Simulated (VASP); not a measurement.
**How biaxial strain in the (001) plane changes Si**

Strain engineering needs slopes: what does biaxial strain in the (001) plane do to the lattice and the band edges of Si?

Method: LDA; plane waves and PAW (Si), in the first sound run; inputs show where later runs differ, in VASP 6.6.1.

### 1. The starting structure

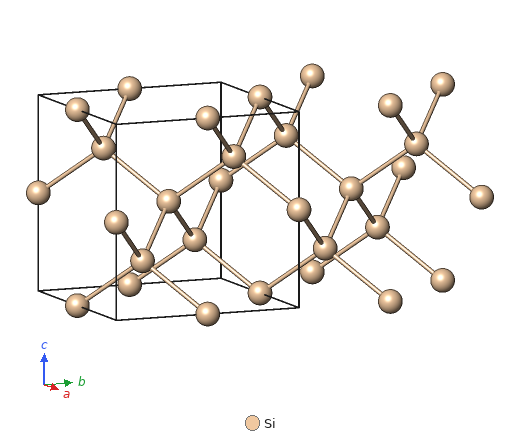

The starting structure, seen slightly off an axis (silicon light orange). 1×2×1 cells are drawn. This picture shows the conventional cell, with its axes. Some periodic images of atoms are drawn too.

Coordinates:

```cif
data_structure
_symmetry_space_group_name_H-M 'P 1'
_symmetry_Int_Tables_number 1
_cell_length_a 3.8403
_cell_length_b 3.8403
_cell_length_c 3.8403
_cell_angle_alpha 60.000
_cell_angle_beta 60.000
_cell_angle_gamma 60.000
_cell_volume 40.05
loop_
_atom_site_label
_atom_site_type_symbol
_atom_site_fract_x
_atom_site_fract_y
_atom_site_fract_z
_atom_site_occupancy
Si1 Si 0.00000 0.00000 0.00000 1
Si2 Si 0.25000 0.25000 0.25000 1
```

### 2. Relax the crystal, LDA

The series starts from the cell that this level prefers, so that zero strain is near zero stress.

This step took 2 runs in a row; the last is shown.

Level: LDA; plane waves and PAW (Si).

The input, INCAR:

```
SYSTEM = Si
PREC = Accurate
ENCUT = 450
EDIFF = 1E-07
NELM = 120
ISMEAR = 0
SIGMA = 0.02
LREAL = .FALSE.
ALGO = Normal
GGA = CA
NBANDS = 10
LORBIT = 11
LWAVE = .FALSE.
LCHARG = .FALSE.
KPAR = 8
IBRION = 2
NSW = 40
ISIF = 3
EDIFFG = -0.005
POTIM = 0.4
```

The input, POSCAR:

```
Si
1.0
    0.0000000000      2.7014008244      2.7014008244
    2.7014008244      0.0000000000      2.7014008244
    2.7014008244      2.7014008244      0.0000000000
Si
2
Direct
    0.0000000000      0.0000000000      0.0000000000
    0.2500000000      0.2500000000      0.2500000000
```

The input, KPOINTS:

```
Automatic mesh
0
Gamma
10 10 10
0 0 0
```

PAW data sets: Si (LDA family, release 64).

Launch:

```console
$ mpirun -np 8 vasp_std
```

The program printed:

```text
[banner, memory and clock lines left out]
running    8 mpi-ranks, on    1 nodes
[...]
|                                                                             |
|           W    W    AA    RRRRR   N    N  II  N    N   GGGG   !!!           |
|           W    W   A  A   R    R  NN   N  II  NN   N  G    G  !!!           |
|           W    W  A    A  R    R  N N  N  II  N N  N  G       !!!           |
|           W WW W  AAAAAA  RRRRR   N  N N  II  N  N N  G  GGG   !            |
|           WW  WW  A    A  R   R   N   NN  II  N   NN  G    G                |
|           W    W  A    A  R    R  N    N  II  N    N   GGGG   !!!           |
|                                                                             |
|     For optimal performance we recommend to set                             |
|       NCORE = 2 up to number-of-cores-per-socket                            |
|     NCORE specifies how many cores store one orbital (NPAR=cpu/NCORE).      |
|     This setting can greatly improve the performance of VASP for DFT.       |
[...]
|     Unfortunately you need to use the default for GW and RPA                |
|     calculations (for HF NCORE is supported but not extensively tested      |
|     yet).                                                                   |
|                                                                             |

 LDA part: xc-table for (Slater(with rela. corr.)+CA(PZ))
 , standard interpolation
 POSCAR, INCAR and KPOINTS ok, starting setup
[...]
entering main loop
       N       E                     dE             d eps       ncg     rms          rms(c)
DAV:   1     0.406882481677E+01    0.40688E+01   -0.29265E+03   940   0.545E+02
DAV:   2    -0.117240577801E+02   -0.15793E+02   -0.15019E+02  1370   0.817E+01
DAV:   3    -0.121866801231E+02   -0.46262E+00   -0.46172E+00  1156   0.123E+01
DAV:   4    -0.121903766433E+02   -0.36965E-02   -0.36960E-02  1228   0.142E+00
[...]
DAV:   9    -0.119190083082E+02    0.25935E-04   -0.21563E-04  1186   0.847E-02    0.615E-02
DAV:  10    -0.119190135503E+02   -0.52421E-05   -0.13933E-05  1080   0.238E-02    0.306E-02
DAV:  11    -0.119190134771E+02    0.73155E-07   -0.75385E-07  1174   0.511E-03
   1 F= -.11919013E+02 E0= -.11919013E+02  d E =-.119190E+02
[...]
reached required accuracy - stopping structural energy minimisation
```

Wall time 2 s (8 MPI ranks of Intel Xeon 6975P-C (Granite Rapids), shared host); peak memory 1.1 GiB.

The logs omit lines about the potential files and the build; timing stands in the text.

OUTCAR, selected parts (step 2):

```text
  Total        0.0006490      0.0006490      0.0006490      0.0000000      0.0000000      0.0000000
  in kB        0.0263725      0.0263725      0.0263725      0.0000000      0.0000000      0.0000000
  external PRESSURE =       0.0263725 kB  Pullay stress =       0.0000000 kB

 POSITION                                       TOTAL-FORCE (eV/Angst)
 -----------------------------------------------------------------------------------
      0.00000      0.00000      0.00000         0.000000      0.000000      0.000000
      1.35070      1.35070      1.35070        -0.000000     -0.000000     -0.000000
 -----------------------------------------------------------------------------------
    total drift:                                0.000000      0.000000     -0.000000

  FREE ENERGIE OF THE ION-ELECTRON SYSTEM (eV)
  ---------------------------------------------------
  free  energy   TOTEN  =       -11.9190134771 eV

  energy  without entropy=      -11.9190134771  energy(sigma->0) =      -11.91901348

 reached required accuracy - stopping structural energy minimisation

[... 3 further parts left out ...]
[key lines of the parts left out:]
E-fermi :   6.0354
```

This run gave:

```
energy(sigma→0) of the program : -11.9190 eV
stress, compression positive   : xx, yy, zz 0.00, 0.00, 0.00 GPa
volume                         : 39.427 Å³
ionic steps                    : 1
```

### 3. Strain along the normal, LDA

One member in full: the plane is strained by 0.5 %, and the strain along the normal is moved by secant steps until the normal stress is under 0.012 GPa or five steps are spent; the atoms relax at each step.

This step took 2 runs, each at a new trial strain with the atoms of the one before; the last is shown.

Level: LDA; plane waves and PAW (Si).

INCAR: that of step 2 with these lines changed.

```diff
@@ -14,7 +14,7 @@
 LCHARG = .FALSE.
-KPAR = 8
-IBRION = 2
-NSW = 40
-ISIF = 3
-EDIFFG = -0.005
-POTIM = 0.4
+KPAR = 2
+IBRION = 1
+NSW = 25
+ISIF = 2
+EDIFFG = -0.004
+POTIM = 0.3
```

The input, POSCAR:

```
Si
1.0
    0.0000000000      2.7149078290      2.6906396490
    2.7149078290      0.0000000000      2.6906396490
    2.7149078290      2.7149078290      0.0000000000
Si
2
Direct
    0.0000000000      0.0000000000      0.0000000000
    0.2500000000      0.2500000000      0.2500000000
```

KPOINTS is that of step 2.

Launch:

```console
$ mpirun -np 2 vasp_std
```

The program printed:

```text
[banner, memory and clock lines left out]
running    2 mpi-ranks, on    1 nodes
[...]
LDA part: xc-table for (Slater(with rela. corr.)+CA(PZ))
 , standard interpolation
 POSCAR, INCAR and KPOINTS ok, starting setup
[...]
entering main loop
       N       E                     dE             d eps       ncg     rms          rms(c)
DAV:   1     0.420748178140E+01    0.42075E+01   -0.29541E+03  2040   0.545E+02
DAV:   2    -0.117158397272E+02   -0.15923E+02   -0.15121E+02  2820   0.807E+01
DAV:   3    -0.121818334154E+02   -0.46599E+00   -0.46518E+00  2632   0.124E+01
DAV:   4    -0.121852334141E+02   -0.34000E-02   -0.33995E-02  2486   0.132E+00
[...]
DAV:   9    -0.119179753464E+02    0.24691E-04   -0.21110E-04  2604   0.838E-02    0.612E-02
DAV:  10    -0.119179804556E+02   -0.51093E-05   -0.13793E-05  2336   0.236E-02    0.298E-02
DAV:  11    -0.119179803897E+02    0.65976E-07   -0.71465E-07  2438   0.500E-03
   1 F= -.11917980E+02 E0= -.11917980E+02  d E =-.119180E+02
 BRION: g(F)=  0.147E-49 g(S)=  0.000E+00
 reached required accuracy - stopping structural energy minimisation
```

The job ended after 6.2 s (2 MPI ranks; peak memory 0.26 GiB; 11 s of CPU time).

Parts of OUTCAR (step 3):

```text
  Total       -0.2119977     -0.2119977     -0.0004760      0.0000000      0.0000000      0.0000000
  in kB       -8.5633950     -8.5633950     -0.0192286      0.0000000      0.0000000      0.0000000
  external PRESSURE =      -5.7153395 kB  Pullay stress =       0.0000000 kB

 POSITION                                       TOTAL-FORCE (eV/Angst)
 -----------------------------------------------------------------------------------
      0.00000      0.00000      0.00000         0.000000      0.000000      0.000000
      1.35745      1.35745      1.34532        -0.000000     -0.000000     -0.000000
 -----------------------------------------------------------------------------------
    total drift:                                0.000000      0.000000     -0.000000

  FREE ENERGIE OF THE ION-ELECTRON SYSTEM (eV)
  ---------------------------------------------------
  free  energy   TOTEN  =       -11.9179803897 eV

  energy  without entropy=      -11.9179803897  energy(sigma->0) =      -11.91798039

[... 1 part as in an earlier step ...]

[... 3 further parts left out ...]
[key lines of the parts left out:]
E-fermi :   6.0573
```

This run gave:

| Quantity | Value |
| --- | --- |
| energy(sigma→0) of the program | -11.9180 eV |
| stress, compression positive | xx, yy, zz -0.86, -0.86, 0.00 GPa |
| ionic steps | 1 |

### 4. Band edges, TB-mBJ with spin-orbit coupling

Short lines in KPOINTS_OPT sample the zone centre along and across the axis, for masses, and the other valleys.

Level: TB-mBJ, spin-orbit coupling; plane waves and PAW (Si).

The input, INCAR:

```
SYSTEM = Si
PREC = Accurate
ENCUT = 450
EDIFF = 1E-06
NELM = 150
ISMEAR = 0
SIGMA = 0.02
LREAL = .FALSE.
ALGO = Normal
METAGGA = MBJ
LASPH = .TRUE.
LNONCOLLINEAR = .TRUE.
MAGMOM = 0 0 0 0 0 0
NBANDS = 18
GGA_COMPAT = .FALSE.
LSORBIT = .TRUE.
LWAVE = .FALSE.
LCHARG = .FALSE.
KPAR = 2
```

POSCAR is that of step 3.

The input, KPOINTS:

```
Automatic mesh
0
Gamma
8 8 8
0 0 0
```

The input, KPOINTS_OPT:

```
Line mode
6
Line-mode
Reciprocal
  0.00000000   0.00000000   0.00000000
  0.02141143   0.02141143   0.00000000

  0.00000000   0.00000000   0.00000000
 -0.00000000  -0.02160455  -0.02160455

  0.31000000   0.31000000   0.00000000
  0.50000000   0.50000000   0.00000000

  0.00000000   0.31000000   0.31000000
  0.00000000   0.50000000   0.50000000

  0.45000000   0.45000000   0.45000000
  0.50000000   0.50000000   0.50000000

  0.45000000   0.00000000   0.00000000
  0.50000000   0.00000000   0.00000000

  0.42500000   0.42500000   0.00000000
  0.42500000   0.44660455   0.02160455

  0.50000000   0.50000000   0.50000000
  0.48472328   0.51527672   0.50000000
```

Launch:

```console
$ mpirun -np 2 vasp_ncl
```

The program printed:

```text
[banner, memory and clock lines left out]
running    2 mpi-ranks, on    1 nodes
[...]
|                                                                             |
|               ----> ADVICE to this user running VASP <----                  |
|                                                                             |
|     You enforced a specific xc type in the INCAR file but a different       |
|     [... a line on the potential file left out ...]
|     I HOPE YOU KNOW WHAT YOU ARE DOING!                                     |
|                                                                             |

 LDA part: xc-table for (None), standard interpolation
 POSCAR, INCAR and KPOINTS ok, starting setup
[...]
entering main loop
       N       E                     dE             d eps       ncg     rms          rms(c)
DAV:   1     0.317828456734E+01    0.31783E+01   -0.26403E+03  2124   0.633E+02
DAV:   2    -0.158717747845E+02   -0.19050E+02   -0.17450E+02  2900   0.105E+02
DAV:   3    -0.166730932862E+02   -0.80132E+00   -0.79238E+00  2638   0.182E+01
DAV:   4    -0.166790150950E+02   -0.59218E-02   -0.59174E-02  2656   0.200E+00
[...]
DAV:  26    -0.141298642006E+02    0.12011E-05   -0.27247E-12  1178   0.156E-05    0.498E-06
DAV:  27    -0.141298624891E+02    0.17115E-05   -0.12156E-12  1180   0.950E-06    0.407E-06
DAV:  28    -0.141298621408E+02    0.34824E-06   -0.14538E-12  1182   0.653E-06
   1 F= -.14129862E+02 E0= -.14129862E+02  d E =-.633485E-14  mag=    -0.0000     0.0000     0.0000
 Start KPOINTS_OPT (optional k-point list driver)
k-point batch [1-48\48]
       N       E                     dE             ncg
DAV:   1     0.157748909144E+04   -0.66265E+04     1728
DAV:   2     0.502786012202E+03   -0.10747E+04     2316
DAV:   3     0.457497311681E+03   -0.45289E+02     2236
DAV:   4     0.457131332888E+03   -0.36598E+00     2172
DAV:   5     0.457127330040E+03   -0.40028E-02     2192
DAV:   6     0.457127264409E+03   -0.65630E-04     2218
DAV:   7     0.457127262980E+03   -0.14294E-05     1866
DAV:   8     0.457127262922E+03   -0.57601E-07     1432
```

It took 74 s on 2 MPI ranks; peak memory 0.57 GiB.

OUTCAR, selected parts (step 4):

```text
  LATTYP: Found a body centered tetragonal cell.
 ALAT       =     3.8394594724
 C/A-ratio  =     1.4015721058

 Subroutine GETGRP returns: Found 16 space group operations
 (whereof  8 operations were pure point group operations)

The static configuration has the point symmetry D_2d.
 The point group associated with its full space group is D_4h.

 Found     59 irreducible k-points:

   k-points           NKPTS =     59   k-points in BZ     NKDIM =     59   number of bands    NBANDS=     18

   dimension x,y,z NGX =    28 NGY =   28 NGZ =   28
   dimension x,y,z NGXF=    56 NGYF=   56 NGZF=   56

   ENCUT  =  450.0 eV  33.07 Ry    5.75 a.u.   6.61  6.61  6.64*2*pi/ulx,y,z

   NELECT =       8.0000    total number of electrons

 E-fermi :   5.6951

 k-point     1 :       0.0000    0.0000    0.0000
  band No.  band energies     occupation
    ...
      4       5.5054      1.00000
      5       5.5421      1.00000
      6       5.5421      1.00000
      7       5.6014      1.00000
      8       5.6014      1.00000
      9       8.7317      0.00000
     10       8.7317      0.00000
     11       8.7710      0.00000
     12       8.7710      0.00000
     13       8.7853      0.00000
    ...

 k-point     2 :       0.1250   -0.0000    0.0000
  band No.  band energies     occupation
    ...
      4       4.0918      1.00000
      5       5.2618      1.00000
      6       5.2618      1.00000
      7       5.3245      1.00000
      8       5.3245      1.00000
      9       8.7343      0.00000
     10       8.7343      0.00000
     11       9.1549      0.00000
     12       9.1549      0.00000
     13       9.1830      0.00000
    ...

  Total       24.0596924     24.0596924     24.4040404      0.0000000      0.0000000      0.0000000
  in kB      971.8627557    971.8627557    985.7722856      0.0000000      0.0000000      0.0000000
  external PRESSURE =     976.4992657 kB  Pullay stress =       0.0000000 kB

 POSITION                                       TOTAL-FORCE (eV/Angst)
 -----------------------------------------------------------------------------------
      0.00000      0.00000      0.00000         0.000000      0.000000      0.000000
      1.35745      1.35745      1.34532        -0.000000     -0.000000     -0.000000
 -----------------------------------------------------------------------------------
    total drift:                                0.000000     -0.000000     -0.000000

  FREE ENERGIE OF THE ION-ELECTRON SYSTEM (eV)
  ---------------------------------------------------
  free  energy   TOTEN  =       -14.1298621408 eV

  energy  without entropy=      -14.1298621408  energy(sigma->0) =      -14.12986214

 Spin-Orbit-Coupling matrix elements
 Ion:    1  E_soc:     -0.0003247
 Ion:    2  E_soc:     -0.0003247

[... 1 part as in an earlier step ...]

[... 7 further parts left out ...]
```

### 5. Band edges, r2SCAN with spin-orbit coupling

Short lines in KPOINTS_OPT sample the zone centre along and across the axis, for masses, and the other valleys.

Level: r2SCAN, spin-orbit coupling; plane waves and PAW (Si).

INCAR: that of step 4 with these lines changed.

```diff
@@ -4,3 +4,3 @@
 EDIFF = 1E-06
-NELM = 150
+NELM = 100
 ISMEAR = 0
@@ -9,3 +9,3 @@
 ALGO = Normal
-METAGGA = MBJ
+METAGGA = R2SCAN
 LASPH = .TRUE.
```

POSCAR is that of step 4.

KPOINTS is that of step 4.

KPOINTS_OPT is that of step 4.

Launch:

```console
$ mpirun -np 2 vasp_ncl
```

The program printed:

```text
[banner, memory and clock lines left out]
running    2 mpi-ranks, on    1 nodes
[...]
[... a notice as in an earlier step ...]

 LDA part: xc-table for (None), standard interpolation
 POSCAR, INCAR and KPOINTS ok, starting setup
[...]
entering main loop
       N       E                     dE             d eps       ncg     rms          rms(c)
DAV:   1    -0.601610504028E+02   -0.60161E+02   -0.27268E+03  2124   0.650E+02
DAV:   2    -0.800047354927E+02   -0.19844E+02   -0.18193E+02  2926   0.109E+02
DAV:   3    -0.808424524278E+02   -0.83772E+00   -0.82800E+00  2664   0.189E+01
DAV:   4    -0.808516712942E+02   -0.92189E-02   -0.92107E-02  2732   0.255E+00
[...]
DAV:  11    -0.797114087620E+02   -0.12215E-04   -0.29739E-06  2374   0.170E-02    0.120E-02
DAV:  12    -0.797114104756E+02   -0.17136E-05   -0.62075E-07  1842   0.687E-03    0.214E-03
DAV:  13    -0.797114105718E+02   -0.96120E-07   -0.53601E-08  1378   0.180E-03
   1 F= -.79711411E+02 E0= -.79711411E+02  d E =-.347907E-13  mag=     0.0000    -0.0000    -0.0000
 Start KPOINTS_OPT (optional k-point list driver)
k-point batch [1-48\48]
       N       E                     dE             ncg
DAV:   1     0.159622868079E+04   -0.66078E+04     1728
DAV:   2     0.524259870087E+03   -0.10720E+04     2308
DAV:   3     0.479085766021E+03   -0.45174E+02     2280
DAV:   4     0.478548841508E+03   -0.53692E+00     2286
DAV:   5     0.478539448856E+03   -0.93927E-02     2180
DAV:   6     0.478539207710E+03   -0.24115E-03     2276
DAV:   7     0.478539199833E+03   -0.78775E-05     1952
DAV:   8     0.478539199492E+03   -0.34103E-06     1536
```

The job ended after 2.4 min (2 MPI ranks; peak memory 0.56 GiB; 4.8 min of CPU time).

Parts of OUTCAR (step 5):

```text
  Total        0.1506035      0.1506035      0.3871198      0.0000000      0.0000000      0.0000000
  in kB        6.0834485      6.0834485     15.6372440      0.0000000      0.0000000      0.0000000
  external PRESSURE =       9.2680470 kB  Pullay stress =       0.0000000 kB

  FREE ENERGIE OF THE ION-ELECTRON SYSTEM (eV)
  ---------------------------------------------------
  free  energy   TOTEN  =       -79.7114105718 eV

  energy  without entropy=      -79.7114105718  energy(sigma->0) =      -79.71141057

[... 3 parts as in an earlier step ...]

[... 1 further part left out ...]
[key lines of the parts left out:]
E-fermi :   6.0672
```

Numbers from this step:

* energy(sigma→0) of the program: -79.7114 eV
* stress, compression positive: xx, yy, zz 0.61, 0.61, 1.56 GPa

The run ends at a pressure of 0.93 GPa.

(Continued in part 2 of 2.)

[Lines on the potential files, build, host, timing and source positions are cut from VASP's logs without a mark.]

[Logs are printed without paths, hosts, clocks, repeated set-up lines and the standing remarks that a program may print on its own settings, such as how far it seeks lower states.]

[Hosts, paths, dates, database ids (printed as entryN), source tags and the programs' standing remarks are cut or masked in the printed files.]

[In band tables of VASP the shares of atoms and orbitals are scaled to a sum of 1 inside the atoms' spheres.]
